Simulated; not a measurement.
# Hg3Ge: candidate structures, part 2 of 3

Aim: relax 2 candidate structures of Hg3Ge by the same steps and rank them by energy.

DFT PBE, scalar-relativistic, plane waves, PAW.

## (5) Rattled and relaxed without symmetry (candidate A)

Atoms are moved at random (σ = 0.15 Å a coordinate) and the cell is strained at random by about 1.5 %.

input.yaml

```yaml
crystal:
  lattice:
    - [0.122287648, 4.4396043599, 0.0113082788]
    - [-0.0427540469, 0.0113082788, 4.5297134294]
    - [9.0465682324, 0.2445752959, -0.0855080938]
  atoms:
    - { symbol: Ge, position: [-0.0161014521, 0.9727218274, 0.5016669603] }
    - { symbol: Ge, position: [0.0223489838, 1.0374424679, -0.0179716809] }
    - { symbol: Hg, position: [0.5247146086, 0.5108818715, -0.0089437705] }
    - { symbol: Hg, position: [0.5218465471, 0.5174441471, 0.4950083596] }
    - { symbol: Hg, position: [0.0308243037, 0.5360146873, 0.2660119257] }
    - { symbol: Hg, position: [1.0007681542, 0.4297839748, 0.7517490877] }
    - { symbol: Hg, position: [0.4642580694, -0.0200859511, 0.2645557298] }
    - { symbol: Hg, position: [0.4513407851, 0.0157969751, 0.7479233882] }
basis:
  ecutwfc: 420
kpoints:
  mp_grid: { grid: [6, 6, 4] }
hamiltonian:
  xc: pbe
scf:
  occupations: { method: gaussian, width: 0.1 }
output:
  forces: true
  stress: true
  eigenvalues: true
relax:
  adjacent_minimum: "off"
  f_tol: 0.015
  max_steps: 120
  cell: { stress_tol: 0.15 }
```

On the command line:

```
dft run input.yaml --threads 1 --pin off --max-ram 2560MiB --backend cpu --events-out ev --progress --plain --runs-dir out
```

What it wrote:

```text
Warning: RAYON_NUM_THREADS=1 ignored (pool sized by the plan → 1); use --threads N
Engine: dft, aarch64-unknown-linux-gnu
Pseudopotentials: kind: paw
Pseudopotential: Ge, paw, valence charge 14, recommended cutoff 420 eV (normal), Ge.paw
Pseudopotential: Hg, paw, valence charge 20, recommended cutoff 420 eV (normal), Hg.paw
Functional definition: PBE
  parameter kappa = 0.804
  parameter beta = 0.06672455060314922
  exchange = pbe_x(kappa = kappa, mu = beta*pi^2/3)
  correlation = pbe_c(beta = beta)
Crystal: 8 atoms, lattice volume = 181.775 Å³
Basis set: ecut = 420 eV, 3571 PW (Γ), exchange–correlation on 60×64×128 points (8 copies of the dense FFT grid, shifted against one another)
Bands: 89, of which v1, the nominal top of the filled ones, is band 74 counted from 1 (73 counted from 0)
Symmetry: 1 space group operations
Space group: P1 (ITA 1), of the structure as read, at distance tolerance 5.7e-5 Å
k-points: 76 of 144 (time reversal used)
Non-local potential: Ge, projectors of the file, l = 0: 2, l = 1: 2, l = 2: 3, l = 3: 1
Non-local potential: Hg, projectors of the file, l = 0: 3, l = 1: 2, l = 2: 2, l = 3: 1
PAW form: soft (Blöchl's): semilocal exchange-correlation on the pseudo side does not see the compensation charge
PAW one-centre angular grid: Ge, 590 points (default); XC on 64 Gauss nodes
PAW one-centre angular grid: Hg, 590 points (default); XC on 64 Gauss nodes
Initial density: superposition of atomic densities (neutral atoms: chi_scale 0, normalization atom), corrected by the library's trained network
Initial wavefunctions: pseudopotential atomic-orbital guess
Functional: x = pbe(κ = 0.804, μ = 0.2195149727645171), c = pbe(β = 0.06672455060314922)
SCF iter   1: F=—  HF=-91468.288852 eV  |F-HF|=—  |Δ(HF+E_count)|=         —  Δρ=1.68e-3  dr2=1.13e-2  ethr=1.77e-3  ⟨swp⟩=5.7  Hψ=22378  notcnv=0  defer=102
preconditioner: auto → Kerker (q_TF=auto, 2.636 Å⁻¹)  [metal: Δε(μ)=0.006 eV  Ē_g=14.327 eV  σ=0.100 eV  W_gap=0.03  n_scr=54 (ndim 8)  ℏωp=27.5 eV  f_vac=0.000  D(μ)=3.15/eV (n_scr^D=16)]
SCF iter   2: F=—  HF=-91468.291812 eV  |F-HF|=—  |Δ(HF+E_count)|=   2.96e-3  Δρ=1.11e-3  dr2=5.36e-3  ethr=7.62e-6  ⟨swp⟩=2.0  Hψ=10400  notcnv=0  defer=144
SCF iter   3: F=—  HF=-91468.290927 eV  |F-HF|=—  |Δ(HF+E_count)|=   8.86e-4  Δρ=2.81e-4  dr2=2.26e-4  ethr=3.62e-6  ⟨swp⟩=2.1  Hψ=7469  notcnv=0  defer=144
SCF iter   4: F=—  HF=-91468.290915 eV  |F-HF|=—  |Δ(HF+E_count)|=   1.14e-5  Δρ=1.45e-4  dr2=6.41e-5  ethr=1.53e-7  ⟨swp⟩=2.1  Hψ=9719  notcnv=0  defer=144
SCF iter   5: F=—  HF=-91468.290934 eV  |F-HF|=—  |Δ(HF+E_count)|=   1.87e-5  Δρ=6.59e-5  dr2=1.07e-5  ethr=4.33e-8  ⟨swp⟩=2.0  Hψ=9948  notcnv=0  defer=144
SCF iter   6: F=—  HF=-91468.290926 eV  |F-HF|=—  |Δ(HF+E_count)|=   7.46e-6  Δρ=3.05e-5  dr2=2.76e-6  ethr=7.21e-9  ⟨swp⟩=2.0  Hψ=9952  notcnv=0  defer=144
SCF iter   7: F=—  HF=-91468.290926 eV  |F-HF|=—  |Δ(HF+E_count)|=   5.66e-8  Δρ=9.25e-6  dr2=2.91e-7  ethr=1.86e-9  ⟨swp⟩=2.0  Hψ=9185  notcnv=0  defer=144
SCF iter   8: F=-91468.290926 eV  HF=-91468.290926 eV  |F-HF|=6.69e-9  |Δ(HF+E_count)|=   9.34e-9  Δρ=3.39e-6  dr2=2.93e-8  ethr=6.76e-11  ⟨swp⟩=9.3  Hψ=29498  notcnv=0
SCF 1 converged in 8 iterations: F = -91468.290926 eV  dr2 = 2.93e-8
relax step   1: F+E_penalty+E_count = -91468.29092633 eV  Δ(F+E_penalty+E_count) = +0.000e0 eV  max|allowed force component| = 1.296e0 eV/Å  Δτ_max = 0.0000 Å  P = +4.394 GPa  Ω = 181.775 Å³  (8 SCF iters, dr2 threshold 1.00e-7 eV, accepted)
Crystal: 8 atoms, lattice volume = 191.499 Å³
Basis set: ecut = 420 eV, 3755 PW (Γ), exchange–correlation on 60×64×128 points (8 copies of the dense FFT grid, shifted against one another)
Initial density: handed on by an earlier stage of this run
Initial wavefunctions: those handed on with the density
iter 1 solved again at ethr=1.10e-4 eV; its pass at ethr=3.10e-3 eV (dr2=1.63e-1 eV) is discarded
SCF iter   1: F=—  HF=-91468.984687 eV  |F-HF|=—  |Δ(HF+E_count)|=         —  Δρ=8.02e-3  dr2=1.69e-1  ethr=1.10e-4  ⟨swp⟩=2.2  Hψ=28881  notcnv=0
preconditioner: auto → Kerker (q_TF=auto, 2.614 Å⁻¹)  [metal: Δε(μ)=0.055 eV  Ē_g=14.025 eV  σ=0.100 eV  W_gap=0.30  n_scr=54 (ndim 8)  ℏωp=26.8 eV  f_vac=0.000  D(μ)=2.72/eV (n_scr^D=16)]
SCF iter   2: F=—  HF=-91468.958737 eV  |F-HF|=—  |Δ(HF+E_count)|=   2.59e-2  Δρ=4.44e-3  dr2=6.22e-2  ethr=1.10e-4  ⟨swp⟩=1.0  Hψ=6764  notcnv=0
SCF iter   3: F=—  HF=-91468.946162 eV  |F-HF|=—  |Δ(HF+E_count)|=   1.26e-2  Δρ=9.71e-4  dr2=2.44e-3  ethr=4.20e-5  ⟨swp⟩=2.2  Hψ=9626  notcnv=0
SCF iter   4: F=—  HF=-91468.946012 eV  |F-HF|=—  |Δ(HF+E_count)|=   1.50e-4  Δρ=4.61e-4  dr2=5.17e-4  ethr=1.65e-6  ⟨swp⟩=2.0  Hψ=10657  notcnv=0
SCF iter   5: F=—  HF=-91468.945569 eV  |F-HF|=—  |Δ(HF+E_count)|=   4.43e-4  Δρ=1.83e-4  dr2=1.44e-4  ethr=3.49e-7  ⟨swp⟩=2.0  Hψ=10483  notcnv=0
SCF iter   6: F=—  HF=-91468.945566 eV  |F-HF|=—  |Δ(HF+E_count)|=   3.44e-6  Δρ=7.30e-5  dr2=1.40e-5  ethr=9.73e-8  ⟨swp⟩=2.0  Hψ=10503  notcnv=0
SCF iter   7: F=—  HF=-91468.945565 eV  |F-HF|=—  |Δ(HF+E_count)|=   7.92e-7  Δρ=2.09e-5  dr2=1.65e-6  ethr=9.44e-9  ⟨swp⟩=2.0  Hψ=10503  notcnv=0
SCF iter   8: F=-91468.945564 eV  HF=-91468.945564 eV  |F-HF|=1.41e-7  |Δ(HF+E_count)|=   2.19e-7  Δρ=7.35e-6  dr2=2.17e-7  ethr=5.41e-10  ⟨swp⟩=6.0  Hψ=25731  notcnv=0
SCF 2 converged in 8 iterations: F = -91468.945564 eV  dr2 = 2.17e-7
relax step   2: F+E_penalty+E_count = -91468.94556435 eV  Δ(F+E_penalty+E_count) = -6.546e-1 eV  max|allowed force component| = 1.429e-1 eV/Å  Δτ_max = 0.1925 Å  P = -0.241 GPa  Ω = 191.499 Å³  energy of the carried Pulay correction = -2.864e-3 eV  (8 SCF iters, dr2 threshold 8.00e-7 eV, accepted)
Crystal: 8 atoms, lattice volume = 190.627 Å³
Basis set: ecut = 420 eV, 3735 PW (Γ), exchange–correlation on 60×64×128 points (8 copies of the dense FFT grid, shifted against one another)
iter 1 solved again at ethr=4.71e-6 eV; its pass at ethr=3.10e-3 eV (dr2=6.97e-3 eV) is discarded
SCF iter   1: F=—  HF=-91468.988421 eV  |F-HF|=—  |Δ(HF+E_count)|=         —  Δρ=2.00e-3  dr2=6.33e-3  ethr=4.71e-6  ⟨swp⟩=2.0  Hψ=28566  notcnv=0
preconditioner: auto → Kerker (q_TF=auto, 2.616 Å⁻¹)  [metal: Δε(μ)=0.018 eV  Ē_g=14.012 eV  σ=0.100 eV  W_gap=0.10  n_scr=54 (ndim 8)  ℏωp=26.9 eV  f_vac=0.000  D(μ)=2.62/eV (n_scr^D=14)]
SCF iter   2: F=—  HF=-91468.987682 eV  |F-HF|=—  |Δ(HF+E_count)|=   7.39e-4  Δρ=1.14e-3  dr2=2.47e-3  ethr=4.28e-6  ⟨swp⟩=1.0  Hψ=6764  notcnv=0
SCF iter   3: F=—  HF=-91468.987328 eV  |F-HF|=—  |Δ(HF+E_count)|=   3.54e-4  Δρ=1.70e-4  dr2=6.16e-5  ethr=1.67e-6  ⟨swp⟩=2.1  Hψ=9718  notcnv=0
SCF iter   4: F=—  HF=-91468.987324 eV  |F-HF|=—  |Δ(HF+E_count)|=   3.69e-6  Δρ=7.60e-5  dr2=1.53e-5  ethr=4.16e-8  ⟨swp⟩=2.0  Hψ=10590  notcnv=0
SCF iter   5: F=—  HF=-91468.987314 eV  |F-HF|=—  |Δ(HF+E_count)|=   9.67e-6  Δρ=3.00e-5  dr2=4.54e-6  ethr=1.03e-8  ⟨swp⟩=2.0  Hψ=10543  notcnv=0
SCF iter   6: F=-91468.987314 eV  HF=-91468.987314 eV  |F-HF|=2.11e-7  |Δ(HF+E_count)|=   1.42e-7  Δρ=1.13e-5  dr2=4.71e-7  ethr=5.41e-10  ⟨swp⟩=3.5  Hψ=23584  notcnv=0
SCF 3 converged in 6 iterations: F = -91468.987314 eV  dr2 = 4.71e-7
relax step   3: F+E_penalty+E_count = -91468.98731388 eV  Δ(F+E_penalty+E_count) = -4.175e-2 eV  max|allowed force component| = 1.279e-1 eV/Å  Δτ_max = 0.0601 Å  P = -0.098 GPa  Ω = 190.627 Å³  energy of the carried Pulay correction = -2.613e-3 eV  (6 SCF iters, dr2 threshold 8.00e-7 eV, accepted)
Crystal: 8 atoms, lattice volume = 191.713 Å³
Basis set: ecut = 420 eV, 3765 PW (Γ), exchange–correlation on 60×64×128 points (8 copies of the dense FFT grid, shifted against one another)
iter 1 solved again at ethr=3.03e-5 eV; its pass at ethr=3.10e-3 eV (dr2=4.48e-2 eV) is discarded
SCF iter   1: F=—  HF=-91469.075676 eV  |F-HF|=—  |Δ(HF+E_count)|=         —  Δρ=5.04e-3  dr2=4.44e-2  ethr=3.03e-5  ⟨swp⟩=2.2  Hψ=28971  notcnv=0
preconditioner: auto → Kerker (q_TF=auto, 2.613 Å⁻¹)  [metal: Δε(μ)=0.010 eV  Ē_g=14.029 eV  σ=0.100 eV  W_gap=0.05  n_scr=54 (ndim 8)  ℏωp=26.8 eV  f_vac=0.000  D(μ)=2.91/eV (n_scr^D=16)]
SCF iter   2: F=—  HF=-91469.069956 eV  |F-HF|=—  |Δ(HF+E_count)|=   5.72e-3  Δρ=2.98e-3  dr2=1.76e-2  ethr=3.00e-5  ⟨swp⟩=1.0  Hψ=6764  notcnv=0
SCF iter   3: F=—  HF=-91469.067312 eV  |F-HF|=—  |Δ(HF+E_count)|=   2.64e-3  Δρ=5.05e-4  dr2=4.72e-4  ethr=1.19e-5  ⟨swp⟩=2.0  Hψ=9789  notcnv=0
SCF iter   4: F=—  HF=-91469.067351 eV  |F-HF|=—  |Δ(HF+E_count)|=   3.91e-5  Δρ=2.52e-4  dr2=1.36e-4  ethr=3.19e-7  ⟨swp⟩=2.0  Hψ=10787  notcnv=0
SCF iter   5: F=—  HF=-91469.067272 eV  |F-HF|=—  |Δ(HF+E_count)|=   7.97e-5  Δρ=8.96e-5  dr2=3.08e-5  ethr=9.16e-8  ⟨swp⟩=2.0  Hψ=10552  notcnv=0
SCF iter   6: F=—  HF=-91469.067270 eV  |F-HF|=—  |Δ(HF+E_count)|=   1.34e-6  Δρ=3.32e-5  dr2=2.83e-6  ethr=2.08e-8  ⟨swp⟩=2.0  Hψ=10571  notcnv=0
SCF iter   7: F=-91469.067270 eV  HF=-91469.067270 eV  |F-HF|=5.52e-8  |Δ(HF+E_count)|=   2.64e-7  Δρ=8.39e-6  dr2=2.15e-7  ethr=5.41e-10  ⟨swp⟩=5.6  Hψ=27107  notcnv=0
SCF 4 converged in 7 iterations: F = -91469.067270 eV  dr2 = 2.15e-7
relax step   4: F+E_penalty+E_count = -91469.06726987 eV  Δ(F+E_penalty+E_count) = -7.996e-2 eV  max|allowed force component| = 1.504e-1 eV/Å  Δτ_max = 0.2000 Å  P = +0.067 GPa  Ω = 191.713 Å³  energy of the carried Pulay correction = -2.926e-3 eV  (7 SCF iters, dr2 threshold 8.00e-7 eV, accepted)
Crystal: 8 atoms, lattice volume = 194.207 Å³
Basis set: ecut = 420 eV, 3813 PW (Γ), exchange–correlation on 60×64×128 points (8 copies of the dense FFT grid, shifted against one another)
iter 1 solved again at ethr=2.80e-5 eV; its pass at ethr=3.10e-3 eV (dr2=4.14e-2 eV) is discarded
SCF iter   1: F=—  HF=-91469.139224 eV  |F-HF|=—  |Δ(HF+E_count)|=         —  Δρ=4.90e-3  dr2=4.22e-2  ethr=2.80e-5  ⟨swp⟩=2.1  Hψ=29548  notcnv=0
preconditioner: auto → Kerker (q_TF=auto, 2.607 Å⁻¹)  [metal: Δε(μ)=0.021 eV  Ē_g=14.029 eV  σ=0.100 eV  W_gap=0.12  n_scr=54 (ndim 8)  ℏωp=26.6 eV  f_vac=0.000  D(μ)=3.36/eV (n_scr^D=16)]
SCF iter   2: F=—  HF=-91469.133704 eV  |F-HF|=—  |Δ(HF+E_count)|=   5.52e-3  Δρ=2.89e-3  dr2=1.67e-2  ethr=2.80e-5  ⟨swp⟩=1.0  Hψ=6764  notcnv=0
SCF iter   3: F=—  HF=-91469.131100 eV  |F-HF|=—  |Δ(HF+E_count)|=   2.60e-3  Δρ=4.79e-4  dr2=4.50e-4  ethr=1.13e-5  ⟨swp⟩=2.2  Hψ=9822  notcnv=0
SCF iter   4: F=—  HF=-91469.131112 eV  |F-HF|=—  |Δ(HF+E_count)|=   1.20e-5  Δρ=2.38e-4  dr2=1.33e-4  ethr=3.04e-7  ⟨swp⟩=2.0  Hψ=10787  notcnv=0
SCF iter   5: F=—  HF=-91469.131042 eV  |F-HF|=—  |Δ(HF+E_count)|=   7.01e-5  Δρ=8.67e-5  dr2=3.22e-5  ethr=8.99e-8  ⟨swp⟩=2.0  Hψ=10559  notcnv=0
SCF iter   6: F=—  HF=-91469.131041 eV  |F-HF|=—  |Δ(HF+E_count)|=   1.37e-6  Δρ=3.31e-5  dr2=3.10e-6  ethr=2.18e-8  ⟨swp⟩=2.0  Hψ=10572  notcnv=0
Step cancelled. What follows is not a result of the run: it is the report of the last solve that finished, which converged after 7 SCF iterations.
Free energy (F): -91469.067270 eV
Harris-Foulkes:  -91469.067270 eV  (|F-HF|=5.52e-8)
Internal energy: -91469.052681 eV  (E = F + TS)
E sigma→0 (E₀):  -91469.059975 eV
Entropy (-TS):   -0.014589 eV (-1.824 meV/atom)
Fermi energy:    13.016395 eV
--- Per-component energies (eV) ---
  E_band       = -2727.641259
  E_kinetic    = 3840.486588
  E_local      = -20186.305979  (includes V_loc(G=0)·N_el)
  E_nonlocal   = 1260.305683
  E_hartree    = 8659.825905
  E_xc         = -1473.240207
  E_vxc        = -1701.896053  (∫ρ·V_xc dr)
  E_paw        = -63697.227962  (= ΣΔE_a)
  E_vpaw       = -3259.872199  (= ΣTr[D̂ρ^β])
  E_aug_tail   = 0.006737  (compensation charges beyond the density's cutoff)
  E_ewald      = -19872.903445
  E_smearing   = -0.014589  (= −TS)
  E_closure    = -0.000000  (closes the sum)
  Σ components = -91469.067270   (vs F -91469.067270, Δ=0.00e0)
--- Forces (eV/Å), atoms counted from 1 ---
  atom   1  Ge    -0.01145416    -0.02693903    -0.15038869
  atom   2  Ge    -0.00307439     0.03713109     0.12557403
  atom   3  Hg    -0.04339820    -0.01679405     0.01194725
  atom   4  Hg    -0.02874492    -0.05600293    -0.05190069
  atom   5  Hg     0.03901283     0.00870657     0.04484059
  atom   6  Hg     0.02445932     0.01224947    -0.00800286
  atom   7  Hg     0.01053812     0.01845738    -0.03273039
  atom   8  Hg     0.01265203     0.02320900     0.06067785
  max |Σ_I F_I| component: 1.75e-5 eV/Å
--- Stress (GPa, compression-positive) ---
        0.006908      -0.183403      -0.005230
       -0.183403       0.016418      -0.057834
       -0.005230      -0.057834       0.039497
  P = ⅓ Tr σ = 0.0209 GPa (0.209 kbar)
--- Band table (eV; the first three rows and the last of 76) ---
  k-point 0: bands = ["-101.9356", "-101.9175", "-101.9118", "-101.8915", "-101.8758", "-101.8367", "-50.3995", "-50.3823", "-50.3796", "-50.3643", "-50.3618", "-50.3585", "-50.3558", "-50.3472", "-50.3442", "-50.3381", "-50.3344", "-50.3336", "-50.3287", "-50.3157", "-50.3016", "-50.2916", "-50.2767", "-50.2692", "-11.9520", "-11.9499", "-11.9483", "-11.9435", "-11.9429", "-11.9399", "-11.9380", "-11.9353", "-11.9303", "-11.9287", "2.7925", "3.8586", "4.8646", "5.1973", "5.2523", "5.2754", "5.3562", "5.4114", "5.4755", "5.5030", "5.5728", "5.7713", "5.7865", "6.0552", "6.1045", "6.1193", "6.1381", "6.1834", "6.2858", "6.3238", "6.3739", "6.4185", "6.5074", "6.5334", "6.6388", "6.7198", "6.7413", "6.7656", "6.9474", "7.1345", "7.1560", "7.1884", "7.2038", "9.5222", "10.2258", "11.1780", "11.5930", "11.7051", "12.2591", "12.7838", "13.0068", "13.7194", "14.2222", "14.7452", "15.2989", "15.8573", "16.0766", "17.1756", "17.9394", "18.2068", "19.4429", "19.7523", "20.1040", "20.2549", "20.4887"]
  k-point 1: bands = ["-101.9356", "-101.9175", "-101.9118", "-101.8915", "-101.8758", "-101.8367", "-50.3994", "-50.3822", "-50.3797", "-50.3643", "-50.3622", "-50.3587", "-50.3555", "-50.3472", "-50.3442", "-50.3380", "-50.3345", "-50.3336", "-50.3288", "-50.3157", "-50.3016", "-50.2916", "-50.2767", "-50.2692", "-11.9520", "-11.9499", "-11.9482", "-11.9435", "-11.9429", "-11.9399", "-11.9380", "-11.9353", "-11.9303", "-11.9287", "2.8964", "3.6081", "4.9225", "5.2512", "5.2873", "5.2934", "5.3556", "5.3979", "5.4684", "5.5223", "5.5820", "5.6495", "5.6810", "5.9400", "6.1378", "6.1623", "6.1997", "6.2284", "6.3064", "6.3458", "6.4248", "6.4951", "6.5714", "6.6235", "6.7001", "6.7378", "6.7681", "6.9019", "6.9370", "7.0600", "7.0831", "7.1784", "7.2028", "8.9127", "10.3594", "10.9793", "11.7003", "11.8684", "12.2757", "12.8030", "13.3882", "13.4910", "13.8655", "15.4163", "15.5670", "15.7927", "16.4184", "17.0653", "17.8207", "18.1621", "18.6577", "18.8389", "19.6484", "19.9368", "20.2308"]
  k-point 2: bands = ["-101.9356", "-101.9175", "-101.9118", "-101.8915", "-101.8758", "-101.8367", "-50.3994", "-50.3821", "-50.3798", "-50.3642", "-50.3625", "-50.3588", "-50.3552", "-50.3471", "-50.3442", "-50.3379", "-50.3346", "-50.3336", "-50.3288", "-50.3157", "-50.3016", "-50.2916", "-50.2767", "-50.2692", "-11.9520", "-11.9499", "-11.9482", "-11.9435", "-11.9429", "-11.9399", "-11.9380", "-11.9353", "-11.9303", "-11.9287", "3.1642", "3.2245", "5.0682", "5.0923", "5.3150", "5.3457", "5.4117", "5.4548", "5.4677", "5.4871", "5.5190", "5.5414", "5.7474", "5.7683", "6.1569", "6.1951", "6.2181", "6.2613", "6.3677", "6.3724", "6.4602", "6.5123", "6.6758", "6.7254", "6.7467", "6.7550", "6.7929", "6.8236", "6.8882", "6.9515", "7.1767", "7.2026", "7.7800", "7.8874", "10.6294", "10.7014", "11.9351", "11.9953", "12.2856", "12.4081", "13.3052", "13.5194", "14.7074", "14.8483", "16.1376", "16.4205", "16.6758", "16.7858", "17.5565", "17.8114", "18.0293", "18.3285", "19.5191", "19.7662", "19.8840"]
  k-point 75: bands = ["-101.9356", "-101.9175", "-101.9118", "-101.8915", "-101.8758", "-101.8367", "-50.3997", "-50.3823", "-50.3809", "-50.3650", "-50.3641", "-50.3586", "-50.3537", "-50.3479", "-50.3429", "-50.3384", "-50.3355", "-50.3326", "-50.3283", "-50.3156", "-50.3013", "-50.2915", "-50.2763", "-50.2690", "-11.9524", "-11.9493", "-11.9475", "-11.9437", "-11.9422", "-11.9400", "-11.9381", "-11.9342", "-11.9302", "-11.9286", "3.9031", "3.9471", "5.2919", "5.3110", "5.3871", "5.4240", "5.4728", "5.4877", "5.7156", "5.8028", "5.8214", "5.8563", "6.1214", "6.1501", "6.1557", "6.1724", "6.2050", "6.2303", "6.2696", "6.2852", "6.3626", "6.4047", "6.5295", "6.5605", "6.6385", "6.6896", "6.7083", "6.7386", "6.8556", "6.9314", "7.1673", "7.2530", "8.9058", "8.9760", "9.1600", "9.2046", "9.2689", "9.3649", "11.6915", "11.7152", "12.5466", "12.6670", "12.7585", "12.9110", "13.9562", "14.1038", "17.7920", "17.8858", "19.5366", "19.6511", "19.7085", "20.0364", "21.7229", "21.7342", "22.3529"]
End of that report.
Error: SIGTERM received: cancelled by the caller after 6 completed SCF iterations
```

It took 10 min on 1 thread of Arm Neoverse V2, shared host.

It was stopped at the time limit.

## (6) Candidate B: A15 type (Pm-3n, No. 223)

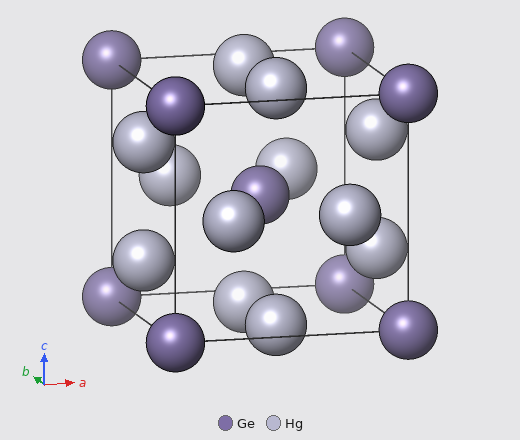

The start of candidate B, seen slightly off an axis (germanium purple, mercury light grey); 1×1×1 cells, with atoms on the faces drawn twice.

```
CELL_PARAMETERS angstrom
5.77575 0.00000 0.00000
0.00000 5.77575 0.00000
0.00000 0.00000 5.77575
ATOMIC_POSITIONS crystal
Ge 0.00000 0.00000 0.00000
Ge 0.50000 0.50000 0.50000
Hg 0.00000 0.50000 0.25000
Hg 0.00000 0.50000 0.75000
Hg 0.25000 0.00000 0.50000
Hg 0.75000 0.00000 0.50000
Hg 0.50000 0.75000 0.00000
Hg 0.50000 0.25000 0.00000
```

## (7) Quick check of gap, pressure and forces (candidate B)

input.yaml

```yaml
crystal:
  lattice:
    - [5.775751081, 0.0, 0.0]
    - [0.0, 5.775751081, 0.0]
    - [0.0, 0.0, 5.775751081]
  atoms:
    - { symbol: Ge, position: [0.0, 0.0, 0.0] }
    - { symbol: Ge, position: [0.5, 0.5, 0.5] }
    - { symbol: Hg, position: [0.0, 0.5, 0.25] }
    - { symbol: Hg, position: [0.0, 0.5, 0.75] }
    - { symbol: Hg, position: [0.25, 0.0, 0.5] }
    - { symbol: Hg, position: [0.75, 0.0, 0.5] }
    - { symbol: Hg, position: [0.5, 0.75, 0.0] }
    - { symbol: Hg, position: [0.5, 0.25, 0.0] }
basis:
  ecutwfc: 420
kpoints:
  mp_grid: { grid: [4, 4, 4] }
hamiltonian:
  xc: pbe
scf:
  occupations: { method: gaussian, width: 0.1 }
  lower_state_search: "off"
output:
  forces: true
  stress: true
  eigenvalues: true
```

On the command line:

```
dft run input.yaml --threads 1 --pin off --max-ram 2560MiB --backend cpu --events-out ev --progress --plain --runs-dir out
```

What it wrote (excerpt; [...] marks lines left out):

```text
Warning: RAYON_NUM_THREADS=1 ignored (pool sized by the plan → 1); use --threads N
[...]
[... 4 set-up lines as earlier in the session ...]
[...]
Crystal: 8 atoms, lattice volume = 192.675 Å³
[...]
  atom   5  Hg    -0.00000000    -0.00000000     0.00000000
  atom   6  Hg    -0.00000000     0.00000000     0.00000000
  atom   7  Hg     0.00000000     0.00000000     0.00000000
  atom   8  Hg    -0.00000000    -0.00000000     0.00000000
[...]
--- Stress (GPa, compression-positive) ---
        0.250738       0.000000       0.000000
        0.000000       0.250738       0.000000
        0.000000       0.000000       0.250738
  P = ⅓ Tr σ = 0.2507 GPa (2.507 kbar)
--- Band table (eV; the first three rows and the last of 10) ---
[...]
```

Run time: 7.5 s. Hardware: 1 thread of Arm Neoverse V2, shared host; peak memory 0.48 GiB.

From the probe: pressure 0.3 GPa, largest force 0.00 eV/Å, gap on this mesh none (metal). By this gap the next run takes a mesh of 8×8×8.

(Part 2 of 3 ends here.)
